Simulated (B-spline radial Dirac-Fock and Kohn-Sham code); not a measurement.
Radium (Z = 88). Level of theory: a Dirac–Hartree–Slater potential of the neutral atom, no hole, surface-current nucleus; calculated with a B-spline radial code.

Before looking at the plot, say what to expect. Its caption: Internal conversion coefficients by shell for magnetic multipoles at a transition energy of 154 keV (K and L shells).

The shells shown sum to 4.39 (M1), 22.7 (M2), 99.7 (M3), 673 (M4), 5640 (M5). The largest bar is K for M1, K for M2, K for M3, L3 for M4, L3 for M5.

The result:

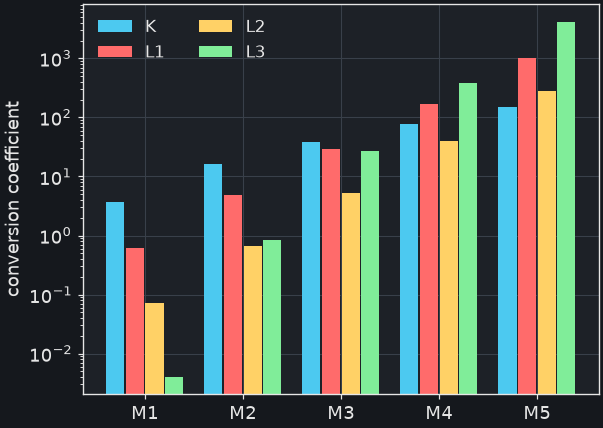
